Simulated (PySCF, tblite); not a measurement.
**C₆H₈BBrF₂: geometry, infrared bands and NMR shifts**

What infrared bands and NMR shifts should C₆H₈BBrF₂ (`CC(/C=C\Br)=C\CB(F)F`) show?

The runs use tblite 0.8.0 and PySCF 2.14.0, with density-fitted response routines of our own; the level of theory stands in each step. All values are computed, except where a source is named. Atoms count from 0, in the outputs and in this text.

### 1 Starting geometry

18 atoms, charge 0, multiplicity 1; geometry from: force field or distance geometry start.

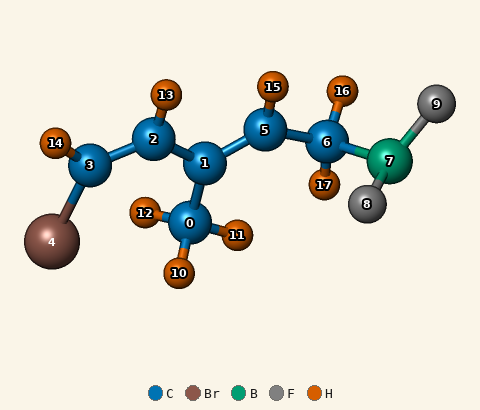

As it starts; carbon blue, bromine brown, boron teal, fluorine grey, hydrogen orange, atoms numbered.

### 2 Optimising the geometry with GFN2-xTB

The job: settings as JSON, then the geometry in Å.

```
{"job": {"kind": "relax", "xc": "GFN2-xTB", "basis": "xTB"}, "charge": 0, "multiplicity": 1}
C     -1.160700    -0.967900     0.371700
C     -0.510600     0.081100    -0.461200
C     -1.215300     1.287200    -0.902800
C     -2.476600     1.555800    -0.639800
Br    -3.635500     0.453200     0.395300
C      0.745700     0.005700    -0.839800
C      1.715300    -1.061800    -0.551900
B      2.906400    -0.310300     0.254000
F      2.449700     0.714200     1.173500
F      4.054800     0.020000    -0.546100
H     -1.518500    -0.587200     1.355100
H     -0.428100    -1.768000     0.661100
H     -2.024900    -1.462100    -0.122400
H     -0.703800     2.050000    -1.519800
H     -2.914400     2.494200    -1.020400
H      1.166300     0.836600    -1.443300
H      2.155700    -1.438300    -1.512000
H      1.385900    -1.896000     0.072300
```

Command:

```console
> OMP_NUM_THREADS=1 python probes_run.py task.json out
```

This one command runs all jobs of the session in turn.

Output:

```text
step      E/eV     max force
  0    -862.78503    3.785
  1    -863.40169    2.294
  2    -863.67093    2.813
  3    -863.82237    0.928
  4    -863.90524    0.755
  5    -863.96933    1.050
  6    -864.00574    0.845
  7    -864.03530    0.503
  8    -864.05414    0.422
  9    -864.06973    0.388
 10    -864.08104    0.248
 11    -864.09018    0.214
 12    -864.09818    0.261
 13    -864.10622    0.312
 14    -864.11455    0.237
 15    -864.12124    0.197
 16    -864.12561    0.146
 17    -864.12862    0.131
 18    -864.13121    0.120
 19    -864.13375    0.115
 20    -864.13631    0.120
 21    -864.13855    0.113
 22    -864.14027    0.120
 23    -864.14160    0.094
 24    -864.14274    0.071
 25    -864.14369    0.073
 26    -864.14438    0.064
 27    -864.14493    0.069
 28    -864.14558    0.071
 29    -864.14655    0.083
 30    -864.14787    0.102
 31    -864.14935    0.095
 32    -864.15073    0.102
 33    -864.15194    0.083
 34    -864.15307    0.073
 35    -864.15405    0.067
 36    -864.15481    0.064
 37    -864.15545    0.072
 38    -864.15614    0.083
 39    -864.15698    0.082
 40    -864.15795    0.081
 41    -864.15904    0.085
 42    -864.16018    0.083
 43    -864.16123    0.072
 44    -864.16206    0.072
 45    -864.16268    0.050
 46    -864.16316    0.051
 47    -864.16350    0.039
 48    -864.16369    0.030
 49    -864.16380    0.031
 50    -864.16389    0.030
 51    -864.16403    0.039
 52    -864.16420    0.035
 53    -864.16436    0.032
 54    -864.16446    0.026
 55    -864.16455    0.026
 56    -864.16467    0.030
 57    -864.16481    0.032
 58    -864.16496    0.027
 59    -864.16511    0.029
 60    -864.16526    0.032
 61    -864.16542    0.030
 62    -864.16556    0.035
 63    -864.16571    0.028
 64    -864.16594    0.040
 65    -864.16632    0.067
 66    -864.16687    0.080
 67    -864.16745    0.073
 68    -864.16794    0.053
 69    -864.16828    0.039
 70    -864.16856    0.054
 71    -864.16892    0.060
 72    -864.16939    0.074
 73    -864.16998    0.067
 74    -864.17061    0.076
 75    -864.17115    0.102
 76    -864.17182    0.107
 77    -864.17256    0.071
 78    -864.17357    0.067
 79    -864.17426    0.057
 80    -864.17503    0.075
 81    -864.17587    0.079
 82    -864.17721    0.088
 83    -864.17891    0.119
 84    -864.17900    0.277
 85    -864.18114    0.166
 86    -864.18284    0.083
 87    -864.18402    0.077
 88    -864.18614    0.095
 89    -864.18774    0.095
 90    -864.18969    0.106
 91    -864.18998    0.089
 92    -864.19086    0.063
 93    -864.19105    0.030
 94    -864.19118    0.043
 95    -864.19133    0.033
 96    -864.19155    0.038
 97    -864.19172    0.029
 98    -864.19182    0.031
 99    -864.19196    0.028
100    -864.19207    0.022
101    -864.19214    0.023
102    -864.19219    0.015
103    -864.19222    0.021
104    -864.19226    0.025
105    -864.19230    0.023
106    -864.19235    0.021
107    -864.19243    0.022
108    -864.19253    0.023
109    -864.19265    0.027
110    -864.19280    0.032
111    -864.19302    0.043
112    -864.19338    0.059
113    -864.19395    0.076
114    -864.19474    0.063
115    -864.19545    0.046
116    -864.19592    0.051
117    -864.19612    0.059
118    -864.19569    0.190
119    -864.19659    0.040
120    -864.19678    0.036
121    -864.19715    0.091
122    -864.19738    0.038
123    -864.19756    0.029
124    -864.19818    0.052
125    -864.19862    0.068
126    -864.19890    0.036
127    -864.19925    0.026
128    -864.19944    0.023
129    -864.19953    0.022
130    -864.19963    0.022
131    -864.19977    0.023
132    -864.19992    0.025
133    -864.20003    0.030
134    -864.20014    0.032
135    -864.20029    0.034
136    -864.20055    0.034
137    -864.20090    0.039
138    -864.20131    0.043
139    -864.20166    0.069
140    -864.20192    0.048
141    -864.20213    0.038
142    -864.20228    0.029
143    -864.20240    0.016
144    -864.20245    0.016
145    -864.20250    0.013
146    -864.20253    0.013
147    -864.20255    0.011
148    -864.20257    0.015
149    -864.20259    0.016
150    -864.20260    0.014
151    -864.20261    0.010
```

Relaxation path: (not every step is listed)

```
step  energy from step 0 (eV)  largest force (eV/Å)
   0                   0.0000                3.7847
   1                  -0.6167                2.2940
   2                  -0.8859                2.8134
   3                  -1.0373                0.9281
   4                  -1.1202                0.7548
   5                  -1.1843                1.0499
   6                  -1.2207                0.8449
   7                  -1.2503                0.5029
   8                  -1.2691                0.4217
  21                  -1.3535                0.1132
  34                  -1.3680                0.0734
  47                  -1.3785                0.0392
  60                  -1.3802                0.0323
  73                  -1.3850                0.0675
  86                  -1.3978                0.0828
  99                  -1.4069                0.0284
 112                  -1.4084                0.0587
 125                  -1.4136                0.0676
 138                  -1.4163                0.0428
 146                  -1.4175                0.0134
 147                  -1.4175                0.0112
 148                  -1.4175                0.0152
 149                  -1.4176                0.0161
 150                  -1.4176                0.0137
 151                  -1.4176                0.0095
```

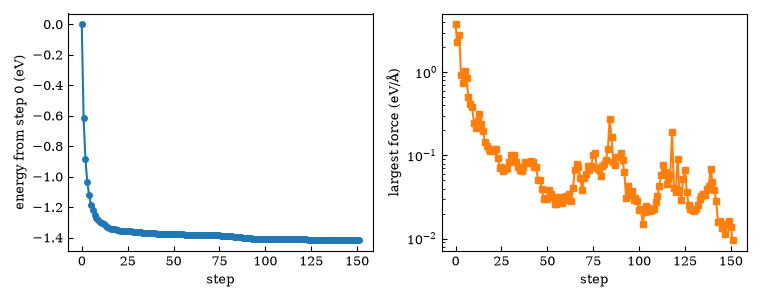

Energy and largest force along the relaxation.

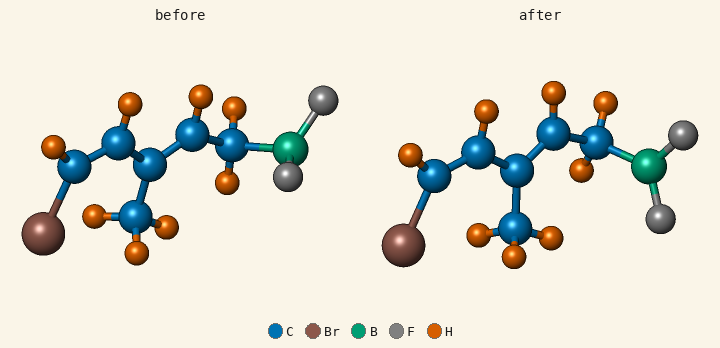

Before and after, at one scale.

Distances of close pairs at the start and the end, largest changes first:

```
  bond  before (Å)  after (Å)  change (Å)
 B7–F8       1.450      1.317      -0.133
 B7–F9       1.438      1.317      -0.121
 C6–B7       1.623      1.584      -0.039
C0–H11       1.123      1.085      -0.038
 C5–C6       1.471      1.507      +0.037
C6–H16       1.121      1.090      -0.032
 C1–C5       1.314      1.343      +0.028
C5–H15       1.110      1.081      -0.028
```

The next job starts from the end point, and lists it.

### 3 Vibrational analysis with GFN2-xTB

The job: settings as JSON, then the geometry in Å.

```
{"job": {"kind": "ir", "xc": "GFN2-xTB", "basis": "xTB"}, "charge": 0, "multiplicity": 1}
C     -0.894855    -0.745065     0.610771
C     -0.455982     0.152594    -0.504379
C     -1.333939     1.211158    -0.972489
C     -2.602308     1.510865    -0.695304
Br    -3.807239     0.612406     0.451784
C      0.733548     0.030879    -1.115027
C      1.789482    -1.005316    -0.826167
B      2.690669    -0.433152     0.343705
F      2.526289    -0.761561     1.608503
F      3.623679     0.474060     0.142999
H     -1.266854    -0.152592     1.443653
H     -0.071231    -1.349903     0.975139
H     -1.696735    -1.404953     0.281973
H     -0.871033     1.877336    -1.693085
H     -3.081745     2.358197    -1.159736
H      1.002609     0.741696    -1.884397
H      2.376771    -1.156403    -1.731614
H      1.330115    -1.953928    -0.552746
```

Output:

```text
mode    cm-1     km/mol
  1      12.3      1.47
  2      25.9      0.08
  3      50.3      0.41
  4      61.1      0.80
  5     138.2      0.86
  6     191.4      2.78
  7     207.8      1.84
  8     227.2      1.58
  9     278.2      0.43
 10     351.9      2.04
 11     363.4      1.10
 12     428.6     28.98
 13     472.3     11.29
 14     496.7      4.09
 15     551.3     14.89
 16     584.9     75.71
 17     667.0      0.79
 18     727.1      1.41
 19     760.2     16.43
 20     825.5     17.16
 21     835.0     16.63
 22     884.4      1.38
 23     891.0      2.31
 24    1005.2      2.72
 25    1036.3      2.44
 26    1092.3     90.02
 27    1115.8     24.61
 28    1206.1     67.52
 29    1212.6     19.89
 30    1245.2      8.61
 31    1253.5    529.76
 32    1290.5    345.30
 33    1322.0     90.63
 34    1355.8      8.10
 35    1404.7      6.17
 36    1458.5     17.47
 37    1476.0     16.01
 38    1498.1      9.56
 39    1625.4     26.11
 40    1657.3     21.79
 41    3004.6     12.24
 42    3012.4     18.71
 43    3014.5      7.87
 44    3025.1     11.09
 45    3037.1     23.71
 46    3063.8     31.28
 47    3075.8     16.86
 48    3080.1     13.85
```

Which atoms move in the most intense modes:

```
cm⁻¹  km/mol                                 atoms
 429    29.0    F8 24 %, F9 23 %, B7 23 %, C6 14 %
 585    75.7    B7 28 %, C3 18 %, C2 14 %, C6 11 %
1092    90.0  C6 18 %, C5 17 %, H16 15 %, H15 11 %
1206    67.5           H16 45 %, C6 21 %, H17 17 %
1254   529.8             B7 68 %, F9 10 %, F8 10 %
1290   345.3             B7 69 %, F9 12 %, F8 11 %
1322    90.6  H14 32 %, H13 26 %, C3 16 %, C2 12 %
3064    31.3                              H15 90 %
```

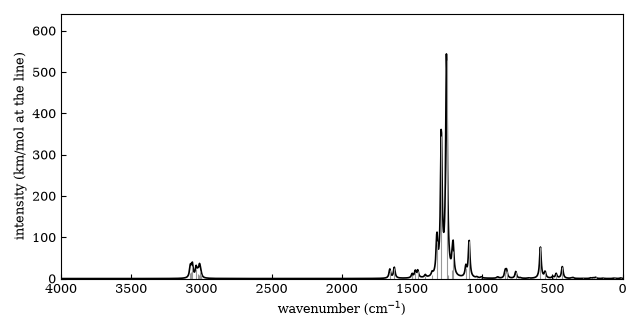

The infrared spectrum from these modes, unscaled. Lines are broadened to a width of 14 cm⁻¹ (Lorentzian).

### 4 Nuclear shieldings: PBE0/pcSseg-1

The job, as its differences from that of step 3:

```diff
@@ -1,2 +1,2 @@
-{"job": {"kind": "ir", "xc": "GFN2-xTB", "basis": "xTB"}, "charge": 0, "multiplicity": 1}
+{"job": {"kind": "nmr", "xc": "PBE0", "basis": "pcSseg-1"}, "charge": 0, "multiplicity": 1}
 C     -0.894855    -0.745065     0.610771
```

Method: GIAO PBE0/pcSseg-1 NMR shielding, non-relativistic, gas phase.

Output:

```text
coarse grid: 73968 points
cycle   1  E = -3031.0203835311  dE =  7.087e-02  |g| = 9.590e-01  |ddm| = 4.058e+00
cycle   2  E = -3030.9727482432  dE =  4.764e-02  |g| = 9.727e-01  |ddm| = 9.898e-01
cycle   3  E = -3031.1069658833  dE = -1.342e-01  |g| = 2.048e-01  |ddm| = 6.835e-01
cycle   4  E = -3031.1132753514  dE = -6.309e-03  |g| = 7.442e-02  |ddm| = 1.917e-01
cycle   5  E = -3031.1144663415  dE = -1.191e-03  |g| = 2.079e-02  |ddm| = 7.294e-02
cycle   6  E = -3031.1145575387  dE = -9.120e-05  |g| = 5.043e-03  |ddm| = 1.930e-02
cycle   7  E = -3031.1145634855  dE = -5.947e-06  |g| = 1.609e-03  |ddm| = 6.146e-03
final grid: 157720 points
cycle   8  E = -3031.1147070497  dE =  1.410e-06  |g| = 2.925e-03  |ddm| = 5.239e-03
cycle   9  E = -3031.1147010477  dE =  6.002e-06  |g| = 5.586e-03  |ddm| = 7.722e-03
cycle  10  E = -3031.1147092929  dE = -8.245e-06  |g| = 2.542e-04  |ddm| = 5.107e-03
cycle  11  E = -3031.1147093086  dE = -1.568e-08  |g| = 5.224e-05  |ddm| = 2.402e-04
cycle  12  E = -3031.1147093092  dE = -5.916e-10  |g| = 1.499e-05  |ddm| = 5.688e-05
converged SCF energy = -3031.1147093092

GIAO shielding tensors (ppm)
atom      isotropic    diamagn.    paramagn.     s11        s22        s33       span
  0 C      167.761     248.057     -80.296    160.073    168.096    175.114     15.041
  1 C       40.756     259.112    -218.357    -67.501     36.811    152.957    220.458
  2 C       42.096     252.225    -210.129    -67.178     60.190    133.276    200.453
  3 C       62.210     248.279    -186.068    -17.354     73.541    130.445    147.798
  4 Br    2107.303    3124.627   -1017.323   1549.599   2100.189   2672.122   1122.523
  5 C       52.393     257.413    -205.020    -43.611     63.401    137.389    180.999
  6 C      168.440     253.939     -85.499    150.377    175.491    179.452     29.076
  7 B       75.615     192.383    -116.768     57.116     80.421     89.310     32.194
  8 F      245.094     468.606    -223.512     80.633    297.695    356.953    276.321
  9 F      242.578     466.202    -223.624     77.353    291.225    359.156    281.804
 10 H       29.171      30.294      -1.123     23.442     30.092     33.977     10.536
 11 H       29.406      32.562      -3.156     23.945     29.137     35.135     11.189
 12 H       29.293      29.381      -0.088     23.793     29.746     34.339     10.546
 13 H       25.109      31.708      -6.600     22.467     23.241     29.618      7.151
 14 H       25.589      27.742      -2.153     19.236     26.061     31.469     12.233
 15 H       25.969      34.967      -8.998     22.793     25.301     29.813      7.019
 16 H       29.780      28.631       1.149     26.142     27.349     35.850      9.707
 17 H       29.487      31.828      -2.341     25.550     29.573     33.339      7.789
```

Wall time 2 min (1 thread of Arm Neoverse N1, shared host); peak memory 1.1 GiB.

Shifts follow as δ = σ(reference) − σ, with reference shieldings (ppm) from runs at the same level and on the same kind of geometry: 1H TMS 31.72, 13C TMS 186.9, 19F CFCl3 170.9, 11B BF3·OEt2 100.1, 79Br HBr 2622. The references are single molecules in the gas phase, so shifts against H2O, NH3, PH3, H3PO4 or CFCl3 are not on the usual liquid scales and can be off by tens of ppm. Atoms listed in one row are averaged.

```
        atoms                                 environment  σ (ppm)  δ (ppm)  δ scaled to CDCl3
           C1             fully substituted alkene carbon     40.8    146.2              140.7
           C2                                   alkene CH     42.1    144.8              139.4
           C5                                   alkene CH     52.4    134.5              129.4
           C3                                   alkene CH     62.2    124.7              105.0
           C0                       allylic methyl carbon    167.8     19.2               16.8
           C6                 allylic sp3 CH2 bonded to B    168.4     18.5               16.1
          H13                    hydrogen on an alkene CH    25.11     6.61               6.34
          H14                    hydrogen on an alkene CH    25.59     6.13               5.88
          H15                    hydrogen on an alkene CH    25.97     5.75               5.52
H10, H11, H12        hydrogen on an allylic methyl carbon    29.29     2.43               2.39
     H16, H17  hydrogen on an allylic sp3 CH2 bonded to B    29.63     2.08               2.07
          Br4                         bromine bonded to C     2107      515                  –
           B7                      boron bonded to C, 2 F     75.6     24.5                  –
       F8, F9                        fluorine bonded to B    243.8    -72.9                  –
```

The scaled column applies a straight-line fit of computed shieldings to shifts measured in CDCl3, with any fitted terms for Cl, Br or S neighbours, and one for carbons that bear F (root-mean-square error 0.16 ppm for H, 1.9 ppm for C).

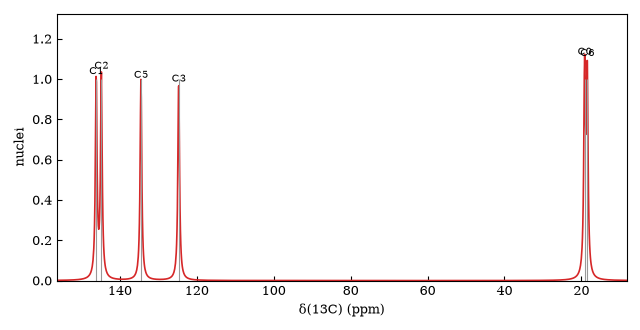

13C lines at the computed shifts, without couplings. Lines are broadened to a width of 0.51 ppm (Lorentzian).

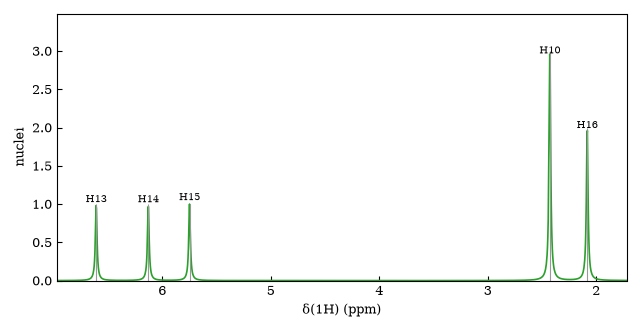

1H lines at the computed shifts, without couplings. Lines are broadened to a width of 0.02 ppm (Lorentzian).

Charges from the same density, by scheme (e):

```
 atoms  Mulliken    IAO  Hirshfeld  ESP fit
    C0     -0.13  -0.43      -0.13    -0.26
    C1     -0.30   0.01       0.00     0.25
    C2     -0.04  -0.15      -0.05    -0.19
    C3     -0.11  -0.24      -0.06    -0.31
   Br4     -0.12   0.01       0.01    -0.03
    C5     -0.20  -0.14      -0.04    -0.28
    C6     -0.37  -0.46      -0.15    -0.42
    B7      0.78   0.74       0.32     0.68
F8, F9     -0.29  -0.31      -0.14    -0.28
```

IAO charges:

C0 -0.43; C1 0.01; C2 -0.15; C3 -0.24; Br4 0.01; C5 -0.14; C6 -0.46; B7 0.74; F8 -0.31; F9 -0.31; H10 0.16; H11 0.15; H12 0.16; H13 0.16; H14 0.18; H15 0.14; H16 0.17; H17 0.16

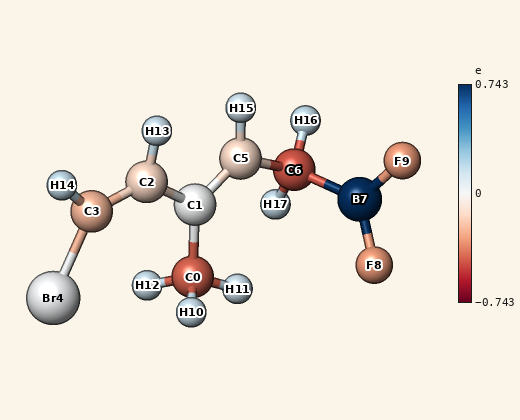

IAO charges, as colours on the atoms.

Mayer bond orders: C0–C1 1.08, C1–C2 1.10, C2–C3 1.80, C3–Br4 1.06, C1–C5 1.75, C5–C6 1.06, C6–B7 0.94, B7–F8 1.11, B7–F9 1.13.

The fields below are evaluated on a grid from the run's orbitals.

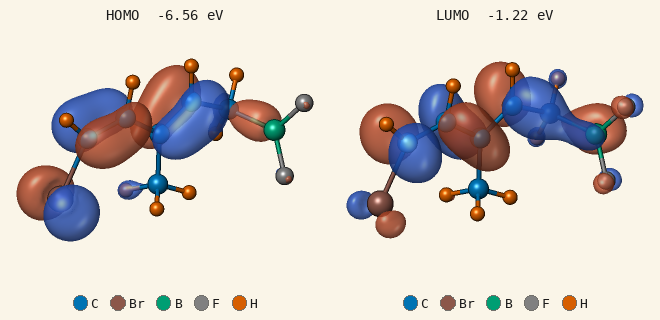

Frontier orbitals at PBE0/pcSseg-1; each surface holds 70 % of the orbital's density, blue and red mark the sign.

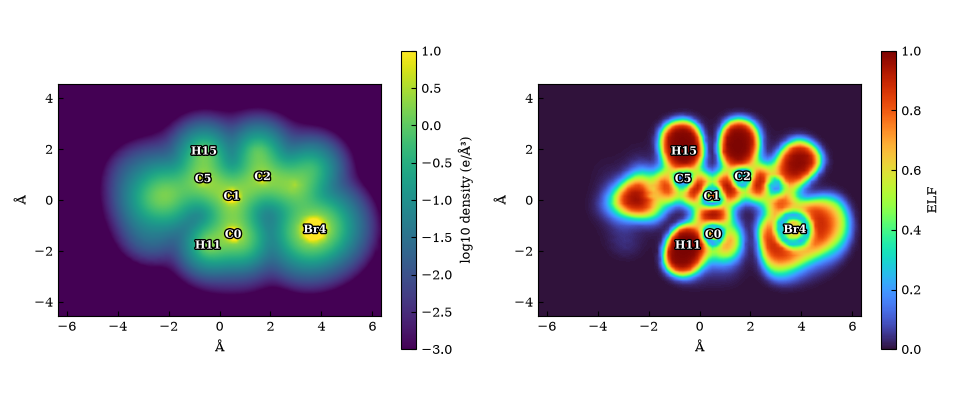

Density (left) and ELF (right) in a plane through or near 7 of the atoms.

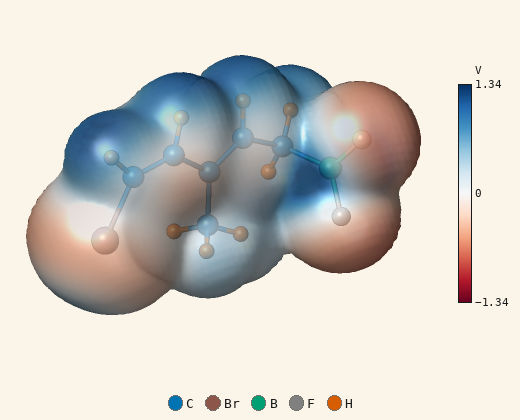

The potential that a unit positive charge feels on the 0.002 e/bohr³ surface, from -0.72 V near F9 to 1.34 V near B7.

### 5 Outcome

| quantity | value |
| --- | --- |
| strongest single infrared mode (GFN2-xTB) | 1254 cm⁻¹, 530 km/mol |
| zero-point energy (GFN2-xTB) | 80.9 kcal/mol |
| 13C shifts against TMS (PBE0/pcSseg-1) | 146.2, 144.8, 134.5, 124.7, 19.2, 18.5 ppm |
| 1H shifts against TMS (PBE0/pcSseg-1, means over atoms taken as alike) | 6.61, 6.13, 5.75, 2.43, 2.08 ppm |
| 79Br shifts against HBr (PBE0/pcSseg-1) | 515 ppm |
| 11B shifts against BF3·OEt2 (PBE0/pcSseg-1) | 24.5 ppm |
| 19F shifts against CFCl3 (PBE0/pcSseg-1, means over atoms taken as alike) | -72.9 ppm |
| surface potential, least and greatest | -0.72 V and 1.34 V |

Relaxing lowered the energy by 1.418 eV in 151 steps; the close pair that moved most is B7–F8, from 1.450 to 1.317 Å. All 48 modes are real, so the xTB geometry is a minimum. The strongest single mode, at 1254 cm⁻¹, moves mainly B7. Unscaled tight-binding wavenumbers are off by several per cent, some by more. Its intensities can rank the bands wrongly. C3 stands next to heavy halogen, whose spin-orbit shielding this run leaves out, so the computed shift lies too far downfield, most of all for carbon beside Br or I. At PBE0/pcSseg-1: The widest tensor belongs to Br4: span 1123 ppm, with a paramagnetic part of -1017 ppm. At PBE0/pcSseg-1, counted by nearest atom on the grid, the HOMO lies on C3, C5 about 20 % each; Br4 19 %, the LUMO on C3, C5 about 20 % each; C1, C2 about 13 % each. Spin-orbit coupling is left out, which matters for shieldings and couplings at and beside the heavy atoms.
